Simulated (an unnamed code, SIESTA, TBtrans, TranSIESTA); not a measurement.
# Green-function transport: two Al(100) faces with their outer planes 4.4 Å apart, part 2 of 4

Aim: how much does the transmission of two Al(100) faces with their outer planes 4.4 Å apart hang on the level of theory? The current runs along the third cell vector; the first and last atoms are layers of the leads.

SIESTA 5.4.2, TranSIESTA 5.4.2, TBtrans 5.4.2 and the unnamed code; PBE, numerical atomic orbitals (DZP), PseudoDojo norm-conserving files converted to PSML; other levels are named step by step (the session's first sound run).

So far. Step 2 (One principal layer of the lead): SIESTA lists orbital radii in bohr. The longest on the lead's atoms, 7.97 bohr, is 4.22 Å, so two such orbitals overlap up to 8.43 Å; the nearest atoms of layers two apart are 10.30 Å apart. The projectors of the pseudopotentials let the Hamiltonian reach a little farther than the overlap.

### 3. The junction at zero bias, case PBE, DZP (continued)

Level of this step: PBE, numerical atomic orbitals (DZP), PseudoDojo norm-conserving files converted to PSML; open system by non-equilibrium Green functions (TranSIESTA).

The potential energy less E_F, planar mean oscillates, so the rows of the table below give means over windows of 2.08 Å about each position, cut where the curve ends. Its maxima inside the range that stand out by 2 % of the span (Å: eV): 2.0: -2.20, 4.1: -2.18, 6.0: -2.19, 8.1: -2.19, 10.1: -2.19, 13.3: 4.09, 16.5: -2.19, 18.5: -2.19, 20.6: -2.19, 22.6: -2.18, 24.6: -2.20. Its minima: 1.0: -12.6, 3.0: -12.7, 5.1: -12.6, 7.1: -12.6, 9.0: -12.6, 11.1: -12.4, 15.5: -12.4, 17.6: -12.6, 19.5: -12.6, 21.5: -12.6, 23.6: -12.7, 25.6: -12.6.

Electrostatic, planar mean. The potential energy less E_F, planar mean by z; means over each step:

| z (Å) | potential energy less E_F, planar mean (eV) |
| --- | --- |
| 1.04 | -6.93 |
| 3.12 | -6.93 |
| 5.20 | -6.94 |
| 7.28 | -6.92 |
| 9.36 | -6.95 |
| 11.44 | -5.67 |
| 13.52 | 3.29 |
| 15.60 | -6.52 |
| 17.68 | -6.93 |
| 19.76 | -6.92 |
| 21.84 | -6.96 |
| 23.92 | -6.98 |
| 26.00 | -8.35 |

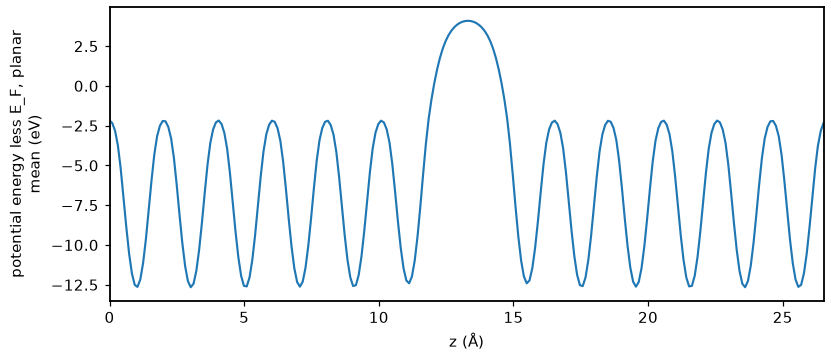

Potential energy less E_F, planar mean, plotted against z.

The open region is not held to a fixed charge; it ends 3.1e-4 electron under neutrality, which is small.

### 4. Transmission at zero bias, case PBE, DZP

This step: PBE, numerical atomic orbitals (DZP), PseudoDojo norm-conserving files converted to PSML; open system by non-equilibrium Green functions (TBtrans 5.4.2).

With the Hamiltonian fixed, the transmission follows on an energy grid along the real axis; no further self-consistency is needed.

Input file TBT.fdf:

```
TS.Voltage 0 eV
%block TBT.k
  18 0 0 0.0
  0 18 0 0.0
  0 0 1 0.0
%endblock TBT.k
%block TBT.Contour.line
  from -1.02 eV to 1.02 eV
  delta 0.04 eV
  method mid-rule
%endblock TBT.Contour.line
TBT.T.Bulk true
TBT.DOS.Gf true
TBT.T.Eig 0
TBT.Elecs.Eta 0.0001 eV
%include DEV.fdf
```

Launch:

```
$ OMP_NUM_THREADS=1 mpirun -n 4 tbtrans TBT.fdf > dzp.tbt0.out
```

Numbers of over 12 decimals in the logs are rounded to 6 here.

Log:

```text
[set-up: chosen lines alone; mixer, timer, moment and ruler lines and repeats of a warning are left out throughout]
                           *  WELCOME TO TBtrans  *
reinit: Reading from file TBT.fdf
reinit: System Label: DEV
tbt: Number of transport k-points = 164
tbt: Electronic temperature (reference)             =  300.0000 K
tbt: No applied bias
tbt:           >> Electrodes <<
tbt: >> Left
tbt:   Chemical shift                               =    0.000000 eV
tbt:   Electronic temperature                       =  300.000000 K
tbt:   Electrode self-energy imaginary Eta          =  0.1000E-03 eV
tbt: >> Right
tbt:   Chemical shift                               =    0.000000 eV
tbt:   Electronic temperature                       =  300.000000 K
tbt:   Electrode self-energy imaginary Eta          =  0.1000E-03 eV
ts:              >> TBtrans contour <<
 Left principal cell is perfect!
 Right principal cell is perfect!
Region (4): [A]-device
  [ 5 -- 8 ]
  [ 1 -- 4 ]
  [ 5 -- 7 ]
  [ 9 -- 12 ]
  [ 6 -- 8 ]
Region (3): [TRI] device region
tbt: Estimated file size of DEV.TBT.nc: 5.082 MB
[...]
Currents (ensure entire Fermi function window):
Left -> Right, V [V] / I [A]:  0.00000     V /  0.00000     A
Left -> Right, V [V] / P [W]:  0.00000     V /  0.00000     W
```

This step gave:

```
transmission at the Fermi level : 0.1009
open channels of the lead       : 1.682
conductance                     : 0.1029 G₀
conductance per area            : 9.77e13 S/m²
```

One spin. The transmission by energy, zero at the Fermi level:

```
energy (eV)  transmission
     -1.000        0.0821
     -0.920        0.0481
     -0.800        0.0570
     -0.720        0.0611
     -0.600        0.0900
     -0.520        0.0667
     -0.400        0.0687
     -0.320        0.0796
     -0.200        0.0870
     -0.160        0.0953
     -0.120        0.0835
      0.000         0.101
      0.120         0.124
      0.160         0.134
      0.200         0.121
      0.320         0.148
      0.400         0.114
      0.480         0.169
      0.600         0.128
      0.720         0.148
      0.800         0.168
      0.840         0.193
      0.880         0.184
      1.000         0.186
```

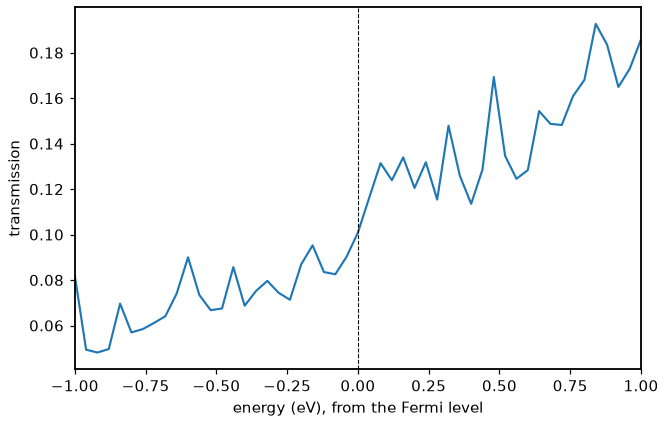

Transmission, plotted against energy.

At the mean Fermi level; k in fractions of b1, b2. Transmission by k, the first 40 of 164 rows:

| k1 | k2 | weight | t |
| --- | --- | --- | --- |
| -0.4444 | 0 | 0.006173 | 0.1351 |
| -0.3889 | 0 | 0.006173 | 0.5808 |
| -0.3333 | 0 | 0.006173 | 0.003896 |
| -0.2778 | 0 | 0.006173 | 0.04303 |
| -0.2222 | 0 | 0.006173 | 0.1218 |
| -0.1667 | 0 | 0.006173 | 0.2269 |
| -0.1111 | 0 | 0.006173 | 0.27 |
| -0.05556 | 0 | 0.006173 | 0.3013 |
| 0 | 0 | 0.003086 | 0.3121 |
| 0.5 | 0 | 0.003086 | 0.1124 |
| -0.4444 | 0.05556 | 0.006173 | 0.1327 |
| -0.3889 | 0.05556 | 0.006173 | 0.2269 |
| -0.3333 | 0.05556 | 0.006173 | 0.003623 |
| -0.2778 | 0.05556 | 0.006173 | 0.03282 |
| -0.2222 | 0.05556 | 0.006173 | 0.1124 |
| -0.1667 | 0.05556 | 0.006173 | 0.2165 |
| -0.1111 | 0.05556 | 0.006173 | 0.2595 |
| -0.05556 | 0.05556 | 0.006173 | 0.2905 |
| 0 | 0.05556 | 0.006173 | 0.3013 |
| 0.05556 | 0.05556 | 0.006173 | 0.2905 |
| 0.1111 | 0.05556 | 0.006173 | 0.2595 |
| 0.1667 | 0.05556 | 0.006173 | 0.2165 |
| 0.2222 | 0.05556 | 0.006173 | 0.1124 |
| 0.2778 | 0.05556 | 0.006173 | 0.03282 |
| 0.3333 | 0.05556 | 0.006173 | 0.003623 |
| 0.3889 | 0.05556 | 0.006173 | 0.2269 |
| 0.4444 | 0.05556 | 0.006173 | 0.1327 |
| 0.5 | 0.05556 | 0.006173 | 0.1082 |
| -0.4444 | 0.1111 | 0.006173 | 0.1213 |
| -0.3889 | 0.1111 | 0.006173 | 0.1046 |
| -0.3333 | 0.1111 | 0.006173 | 0.002644 |
| -0.2778 | 0.1111 | 0.006173 | 6.97e-4 |
| -0.2222 | 0.1111 | 0.006173 | 0.08485 |
| -0.1667 | 0.1111 | 0.006173 | 0.1864 |
| -0.1111 | 0.1111 | 0.006173 | 0.2292 |
| -0.05556 | 0.1111 | 0.006173 | 0.2595 |
| 0 | 0.1111 | 0.006173 | 0.27 |
| 0.05556 | 0.1111 | 0.006173 | 0.2595 |
| 0.1111 | 0.1111 | 0.006173 | 0.2292 |
| 0.1667 | 0.1111 | 0.006173 | 0.1864 |

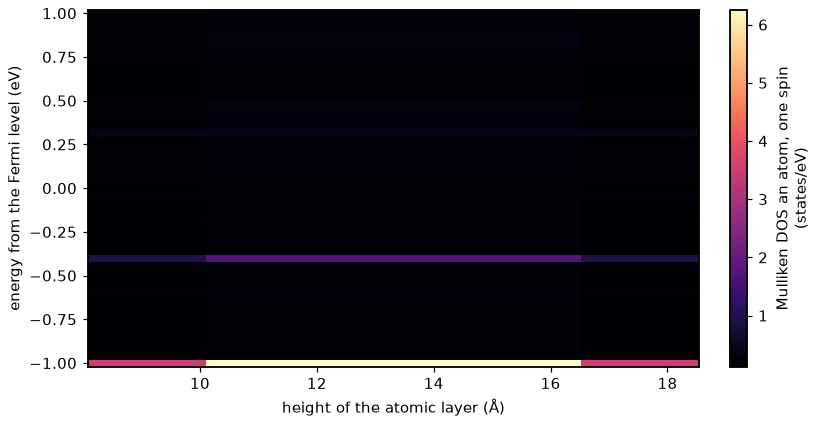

Mulliken DOS an atom, one spin over height of the atomic layer and energy from the Fermi level.

One spin. The open channels of the lead by energy, zero at the Fermi level:

| energy (eV) | open channels of the lead |
| --- | --- |
| -1.000 | 1.55 |
| -0.800 | 1.56 |
| -0.600 | 1.53 |
| -0.400 | 1.48 |
| -0.200 | 1.55 |
| 0.000 | 1.68 |
| 0.200 | 1.75 |
| 0.400 | 1.68 |
| 0.600 | 1.70 |
| 0.800 | 1.73 |
| 1.000 | 1.86 |

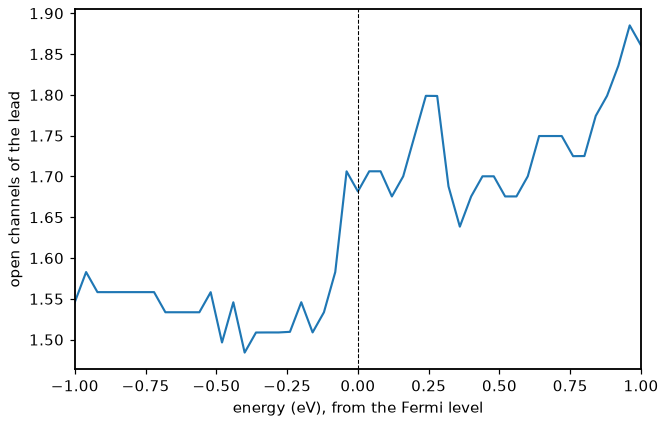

Open channels of the lead, plotted against energy.

The density of states, device has structure finer than the step of the table below, so its rows give means over 0.1 eV, whole bins alone (the curve runs from -1 to 1 eV). Peaks (eV: height): -0.40: 5.31, 0.32: 1.57.

One spin; device region. The density of states, device by energy, zero at the Fermi level; means over each step:

```
energy (eV)  density of states, device (states/eV)
       -0.9                                  0.685
       -0.8                                  0.707
       -0.7                                  0.654
       -0.6                                  0.806
       -0.5                                  0.687
       -0.4                                   2.61
       -0.3                                  0.712
       -0.2                                  0.793
       -0.1                                  0.747
        0.0                                  0.841
        0.1                                  0.910
        0.2                                  0.896
        0.3                                   1.08
        0.4                                  0.871
        0.5                                  0.883
        0.6                                  0.759
        0.7                                  0.801
        0.8                                  0.927
        0.9                                  0.954
```

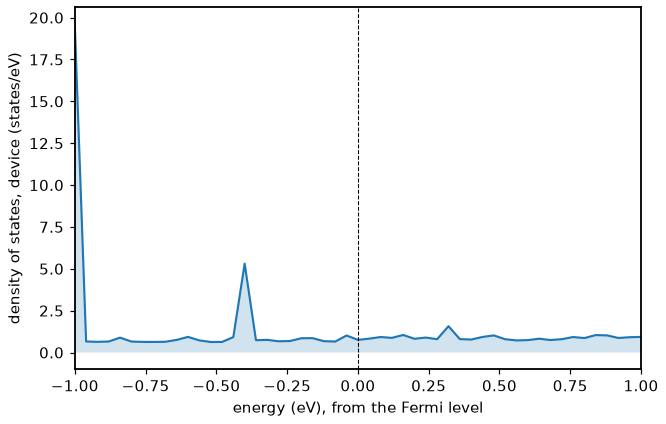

Density of states, device, plotted against energy.

The conductance is 0.103 G0. By hand: With G0 = 2e²/h = 77.48 µS, G = 0.103 × 77.48 µS = 7.98 µS, a resistance of 125 kΩ a cell. Per area that is a resistance of 0.0102 Ω µm², or 9.61 fΩ m² once the contact resistance of the lead's 1.684 channels (thermal mean) is taken off.

### 5. The same cell by plane waves

This step: PBE, plane waves with PAW; transmission by layers (unnamed code).

Plane waves have no basis tied to the atoms, so this run checks the orbital bases from outside. It uses PAW potentials and a periodic cell whose end atoms stand for the leads. Level: PBE, plane waves with PAW; transmission by layers.

Input file input.yaml:

```yaml
crystal:
  lattice:
    - [2.856711396, 0.0, 0.0]
    - [0.0, 2.856711396, 0.0]
    - [0.0, 0.0, 26.62]
  atoms:
    - { symbol: Al, position: [0.0, 0.0, 0.0379413974] }
    - { symbol: Al, position: [0.5, 0.5, 0.1138241923] }
    - { symbol: Al, position: [0.0, 0.0, 0.1897069872] }
    - { symbol: Al, position: [0.5, 0.5, 0.2655897821] }
    - { symbol: Al, position: [0.0, 0.0, 0.341472577] }
    - { symbol: Al, position: [0.5, 0.5, 0.4173553719] }
    - { symbol: Al, position: [0.0, 0.0, 0.5826446281] }
    - { symbol: Al, position: [0.5, 0.5, 0.658527423] }
    - { symbol: Al, position: [0.0, 0.0, 0.7344102179] }
    - { symbol: Al, position: [0.5, 0.5, 0.8102930128] }
    - { symbol: Al, position: [0.0, 0.0, 0.8861758077] }
    - { symbol: Al, position: [0.5, 0.5, 0.9620586026] }
kpoints:
  mp_grid: { grid: [10, 10, 1] }
hamiltonian:
  xc: pbe
scf:
  occupations: { method: fermi_dirac, width: 0.05 }
output:
  transmission: { leads: [[0, 2]], e_range: [-1.0, 1.0], de: 0.04, kmesh: [18, 18] }
  write_potential: true
  write_density: true
  volumetric_format: npy
```

Launch:

```
$ dft run input.yaml --threads 4 --pin off --max-ram 7168MiB --backend cpu --events-out ev --progress --plain --runs-dir out
```

Log:

```text
Engine: dft, aarch64-unknown-linux-gnu
Pseudopotentials: kind: paw
Pseudopotential: Al, paw, valence charge 3, recommended cutoff 420 eV (normal), Al.paw
Functional definition: PBE
  parameter kappa = 0.804
  parameter beta = 0.066725
  exchange = pbe_x(kappa = kappa, mu = beta*pi^2/3)
  correlation = pbe_c(beta = beta)
Crystal: 12 atoms, lattice volume = 217.240 Å³
Basis set: ecut = 420 eV, 4269 PW (Γ)
Bands: 30, of which v1, the nominal top of the filled ones, is band 18 counted from 1 (17 counted from 0)
Symmetry: 16 space group operations
Space group: P4/nmm (ITA 129), of the structure as read, at distance tolerance 6.0e-5 Å
k-points: 21 of 100
Non-local potential: Al, projectors of the file, l = 0: 2, l = 1: 2, l = 2: 1
PAW form: soft (Blöchl's): semilocal exchange-correlation on the pseudo side does not see the compensation charge
PAW one-centre angular grid: Al, 110 points (default); XC on 64 Gauss nodes
Initial density: superposition of atomic densities (neutral atoms: chi_scale 0, normalization atom), corrected by the library's trained network
Initial wavefunctions: pseudopotential atomic-orbital guess
Functional: x = pbe(κ = 0.804, μ = 0.219515), c = pbe(β = 0.066725)
SCF iter   1: F=—  HF=-6449.070579 eV  |F-HF|=—  |Δ(HF+E_count)|=         —  Δρ=1.30e-3  dr2=8.24e-2  ethr=1.77e-3  ⟨swp⟩=7.6  Hψ=3536  notcnv=0  defer=19
preconditioner: auto → Kerker (q_TF=auto, 2.022 Å⁻¹)  [metal: Δε(μ)=0.028 eV  Ē_g=6.836 eV  σ=0.050 eV  W_gap=0.14  n_scr=16 (ndim 8)  ℏωp=15.1 eV  f_vac=0.000  D(μ)=6.30/eV (n_scr^D=38)]
SCF iter   2: F=—  HF=-6449.070169 eV  |F-HF|=—  |Δ(HF+E_count)|=   4.09e-4  Δρ=7.82e-4  dr2=1.25e-2  ethr=2.29e-4  ⟨swp⟩=1.5  Hψ=814  notcnv=0  defer=28
SCF iter   3: F=—  HF=-6449.069612 eV  |F-HF|=—  |Δ(HF+E_count)|=   5.58e-4  Δρ=1.84e-4  dr2=6.48e-4  ethr=3.48e-5  ⟨swp⟩=1.6  Hψ=658  notcnv=0  defer=28
SCF iter   4: F=—  HF=-6449.069566 eV  |F-HF|=—  |Δ(HF+E_count)|=   4.58e-5  Δρ=6.31e-5  dr2=2.60e-4  ethr=1.80e-6  ⟨swp⟩=2.1  Hψ=793  notcnv=0  defer=28
SCF iter   5: F=—  HF=-6449.069563 eV  |F-HF|=—  |Δ(HF+E_count)|=   2.85e-6  Δρ=2.53e-5  dr2=2.33e-5  ethr=7.24e-7  ⟨swp⟩=1.0  Hψ=564  notcnv=0  defer=28
SCF iter   6: F=—  HF=-6449.069560 eV  |F-HF|=—  |Δ(HF+E_count)|=   3.27e-6  Δρ=9.67e-6  dr2=1.14e-6  ethr=6.47e-8  ⟨swp⟩=1.7  Hψ=660  notcnv=0  defer=29
SCF iter   7: F=-6449.069560 eV  HF=-6449.069560 eV  |F-HF|=1.15e-8  |Δ(HF+E_count)|=   5.62e-7  Δρ=2.26e-6  dr2=4.08e-8  ethr=2.78e-10  ⟨swp⟩=8.4  Hψ=2531  notcnv=0
SCF 1 converged in 7 iterations: F = -6449.069560 eV  dr2 = 4.08e-8
  greatest PAW one-centre occupation: 0.477 electrons in one spin orbital (limit 2), on the Al atom at site 6 (counted from 0), in its partial waves of l = 0
transmission: 186 of 1815 steps passed
transmission: 363 of 1815 steps passed
[...]
transmission: 1815 of 1815 steps passed
SCF converged after 7 iterations
Free energy (F): -6449.069560 eV
Harris-Foulkes:  -6449.069560 eV  (|F-HF|=1.15e-8)
Internal energy: -6449.018891 eV  (E = F + TS)
E sigma→0 (E₀):  -6449.044225 eV
Entropy (-TS):   -0.050669 eV (-4.222 meV/atom)
Fermi energy:    6.968799 eV
--- Per-component energies (eV) ---
  E_band       = 93.057496
  E_kinetic    = 268.330600
  E_local      = -392.140321  (includes V_loc(G=0)·N_el)
  E_nonlocal   = 124.565776
  E_hartree    = 239.925969
  E_xc         = -474.019502
  E_vxc        = -343.752329  (∫ρ·V_xc dr)
  E_paw        = -5607.861480  (= ΣΔE_a)
  E_vpaw       = -43.795847  (= ΣTr[D̂ρ^β])
  E_aug_tail   = -0.000026  (compensation charges beyond the density's cutoff)
  E_ewald      = -607.819907
  E_smearing   = -0.050669  (= −TS)
  E_closure    = -0.000000  (closes the sum)
  Σ components = -6449.069560   (vs F -6449.069560, Δ=0.00e0)
--- Band table (eV; the first three rows and the last of 21) ---
  k-point 0: bands = [... 14 lower, 7.3772, 9.5667, 10.0724, 12.1779, 12.3388, 12.5499, 12.5499, 12.6168, ... 8 higher]
  k-point 1: bands = [... 14 lower, 7.5419, 9.6645, 9.7192, 9.8655, 10.1822, 10.1859, 10.5771, 10.9833, ... 8 higher]
  k-point 2: bands = [... 14 lower, 7.0746, 7.3404, 7.3795, 7.7706, 8.1280, 8.2703, 8.8836, 9.5474, ... 8 higher]
  k-point 20: bands = [... 14 lower, 5.7835, 5.7835, 5.9205, 5.9205, 6.1882, 6.1882, 6.5887, 6.5887, ... 8 higher]
--- Transmission ---
  basis      : 69 plane waves across, 33 finite elements along
  points     : 55, standing for a mesh of 18 x 18
  energies   : 51 from -1.000000 to 1.000000 eV about the Fermi level, 0.040000 eV apart; the leads are filled to 0.000000 eV, and channels, transmission and decay are at 0.000000 eV
  crystal 0  : Al2, at the sites [0, 2], period 4.0400 Å, over 24.24 Å; its Hamiltonian steps by up to 48.0 meV: too much for a lead, lay more layers or, if its atoms are ordered, name the step of that order
    offset         : up to 0.0000 Å between an atom of the period and one for which it stands
    channels       : 1.706790e0 a spin
    conductance    : none, the energies end too early or step too widely for 300 K: set another output.transmission.e_range or a lower de, or, where they end at an eighth of basis.ecutwfc, a higher one
    slowest decay  : 0.0341 /Å at (0.5000, 0.4444)
  junction   : crystal 0 to crystal 0, 0.70 to 23.28 Å
    transmission   : 1.170084e-1 a spin
    conductance    : none, the energies end too early or step too widely for 300 K: set another output.transmission.e_range or a lower de, or, where they end at an eighth of basis.ecutwfc, a higher one
```

Elapsed: 39 s, on 4 threads; peak memory 0.52 GiB; 2.5 min of CPU time.

Numbers from this step:

| Property | Result |
| --- | --- |
| free energy | -6449.0696 eV |
| transmission at the Fermi level | 0.1170 |

One spin. Transmission against energy, zero at the Fermi level:

```
energy (eV)  transmission
     -1.000        0.0759
     -0.840        0.0741
     -0.680        0.0775
     -0.520        0.0714
     -0.400        0.0673
     -0.240        0.0795
     -0.080        0.0896
      0.000         0.117
      0.080         0.136
      0.240         0.119
      0.400         0.122
      0.440         0.157
      0.520         0.129
      0.680         0.173
      0.800         0.199
      0.840         0.171
      0.960         0.195
      1.000         0.174
```

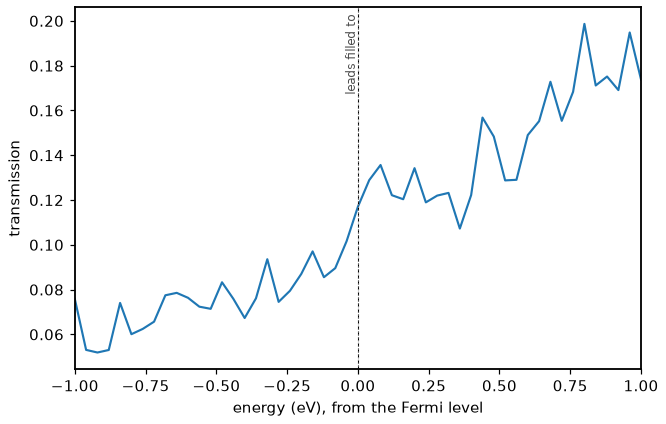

Transmission against energy.

One spin. Open channels of the lead against energy, zero at the Fermi level:

```
energy (eV)  open channels of the lead
     -1.000                       1.55
     -0.880                       1.56
     -0.760                       1.56
     -0.640                       1.53
     -0.520                       1.56
     -0.400                       1.48
     -0.280                       1.53
     -0.160                       1.53
     -0.040                       1.73
      0.000                       1.71
      0.040                       1.71
      0.160                       1.70
      0.280                       1.75
      0.400                       1.70
      0.520                       1.68
      0.640                       1.75
      0.760                       1.73
      0.880                       1.81
      1.000                       1.86
```

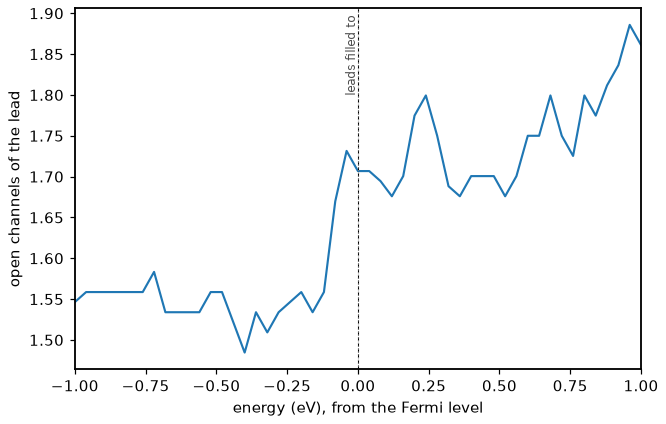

Open channels of the lead, plotted against energy.

The transmission at the Fermi level is 0.117.

At the Fermi level the transmission is 0.117.

(Part 2 of 4 ends here.)

[Logs are printed without paths, hosts, clocks, repeated set-up lines and the standing remarks that a program may print on its own settings, such as how far it seeks lower states.]

[Hosts, paths, dates, database ids (printed as entryN), source tags and the programs' standing remarks are cut or masked in the printed files.]

[The hand estimate by Mott's formula is printed only where it lies within 25 % of the full integral.]
